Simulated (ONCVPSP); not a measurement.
Run report: Pt, pseudopotential generation

Platinum (Pt, Z = 78), core [Kr] 4d10 4f14 5s2, reference valence 5p6 5d9 6s1, valence charge 16. Level asked for: ONCV potential, PBEsol, scalar-relativistic, made with ONCVPSP 4.0.1.

Outcome:

- outcome: ended with an error
- hardware: 1 CPU thread, shared host

What went wrong:

The generator stopped with the message “ERROR pspot: first pseudo wave function has node, program will stop”. In words: the optimised pseudo-wave of the first projector has a node, so the radial equation cannot be inverted for a potential. It was at work on the s channel when it stopped.

Input file:
```
# ATOM AND REFERENCE CONFIGURATION
# atsym  z   nc   nv     iexc    psfile
  Pt 78.00   11    3  -116133      upf
#
#   n    l    f
    1    0    2.00
    2    0    2.00
    2    1    6.00
    3    0    2.00
    3    1    6.00
    3    2   10.00
    4    0    2.00
    4    1    6.00
    4    2   10.00
    4    3   14.00
    5    0    2.00
    5    1    6.00
    5    2    9.00
    6    0    1.00
#
# PSEUDOPOTENTIAL AND OPTIMIZATION
# lmax
    2
#
#   l,   rc,      ep,       ncon, nbas, qcut
    0    2.30    0.00    4    9    3.00
    1    1.20    0.00    4    8    5.40
    2    1.70    0.00    3    8   11.30
#
# LOCAL POTENTIAL
# lloc, lpopt,  rc(5),   dvloc0
    4    5    1.20    6.00
#
# VANDERBILT-KLEINMAN-BYLANDER PROJECTORs
# l, nproj, debl
    0    2    3.10
    1    1    3.00
    2    2    1.70
#
# MODEL CORE CHARGE
# icmod, fcfact, rcfact
    0    0.00    0.00
#
# LOG DERIVATIVE ANALYSIS
# epsh1, epsh2, depsh
   -4.00    5.00    0.02
#
# OUTPUT GRID
# rlmax, drl
    6.00    0.01
#
# TEST CONFIGURATIONS
# ncnf
    4
# nvcnf
#   n    l    f
    3
    5    1    6.00
    5    2    9.00
    6    0    0.00
#
    3
    5    1    6.00
    5    2    8.00
    6    0    0.00
#
    3
    5    1    6.00
    5    2    7.00
    6    0    0.00
#
    3
    5    1    6.00
    5    2    8.00
    6    0    2.00
#
```

Run as:
```bash
oncvpsp.x < Pt.dat > Pt.out
```

Log (extracts):
```
ONCVPSP  (Optimized Norm-Conservinng Vanderbilt PSeudopotential)
scalar-relativistic version 4.0.1

#   n    l    f        energy (Ha)
    1    0    2.00    -2.8815641E+03
    2    0    2.00    -5.0622111E+02
    2    1    6.00    -4.3871173E+02
    3    0    2.00    -1.1890041E+02
    3    1    6.00    -9.9245557E+01
    3    2   10.00    -7.7938611E+01
    4    0    2.00    -2.5537281E+01
    4    1    6.00    -1.9092200E+01
    4    2   10.00    -1.1270292E+01
    4    3   14.00    -2.5775621E+00
    5    0    2.00    -3.7440827E+00
    5    1    6.00    -2.0594731E+00
    5    2    9.00    -2.2664960E-01
    6    0    1.00    -2.0938898E-01

Reference configufation results
  iterations    29
  all-electron total energy (Ha)   -1.84083646D+04

Begin loop to  construct optimized pseudo wave functions
and semi-local pseudopoentials for all angular momenta

   Wellstate for l =  0  n =  8
     eigenvalue =   2.8906
     asymptotic potential =   3.3906
     half-point radius =  3.7337

Calculating optimized projector #   1

 for l=   0

    Fraction of norm inside rc  0.317820
    Optimizing pswf for qcut=   3.01 a_B^-1,  ecut=   4.52 Ha
    Residual kinetic energy error=  6.45D-04 Ha
 ERROR pspot:  first pseudo wave function has node,          program will stop
 ERROR pspot: try changing psp parameters for this l
```

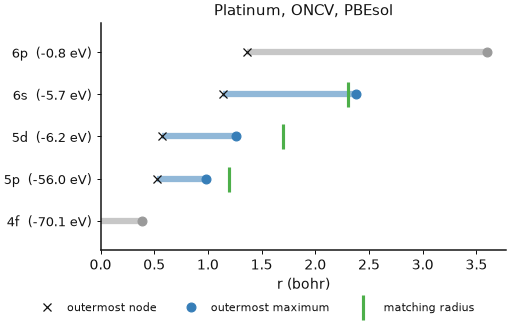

Outer shells of the all-electron reference atom: each bar runs from the outermost node (or the nucleus) to the outermost maximum of u(r); the tick is the radius chosen for the pseudo-wave. Shells without a tick have no pseudo-wave of their own. Levels, nodes and maxima are from ld1.x, scalar-relativistic.

- Radii against the shells: 5p: 1.20 bohr, outside the maximum; 5d: 1.70 bohr, outside the maximum; 6s: 2.30 bohr, between node and maximum.

The ONCVPSP run behind this lasted 0.33 s of wall time on one thread (processor not recorded).
